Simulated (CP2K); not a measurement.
# Cyanocyclopropane: N 1s absorption

Cyanocyclopropane (C₄H₅N) as a free molecule: its N 1s excitations, computed by linear-response time-dependent DFT in CP2K (PBE with 45 % exact exchange, aug-cc-pVDZ basis) at a relaxed geometry; the core level is corrected by the GW2X method. Each line is drawn as a Gaussian of 0.6 eV full width. The dashed line marks the ionisation threshold.

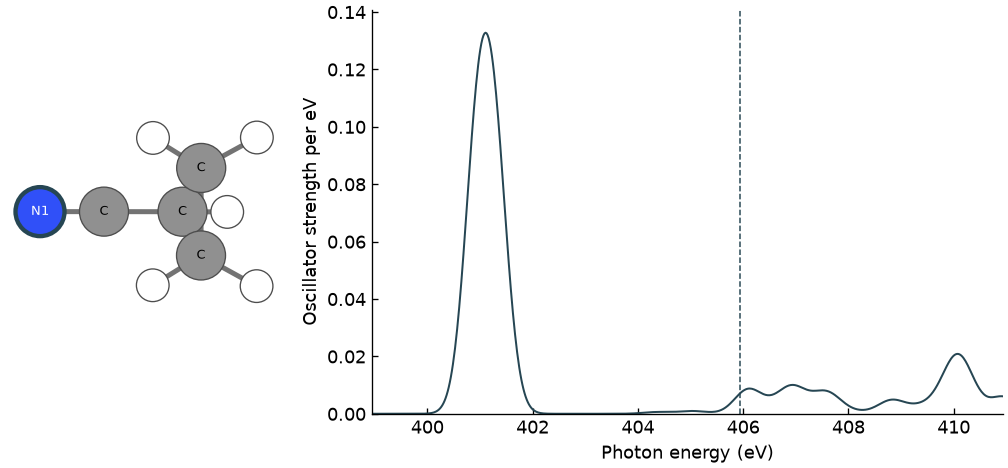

The first maximum lies at 401.1 eV, 4.8 eV below the threshold at 405.9 eV. N 1s lines computed in this way usually lie within about 1 eV of measured ones; vibrations are left out. Past the threshold the finite basis replaces the continuum by separate lines, which shouldn't be read one by one.

Cost of the run (CP2K, core-level spectrum, PBEh(45%), all-electron, C4H5N, 10 atoms, basis aug-cc-pVDZ): 18 s of wall time on 2 threads of Arm Neoverse V1, shared host.
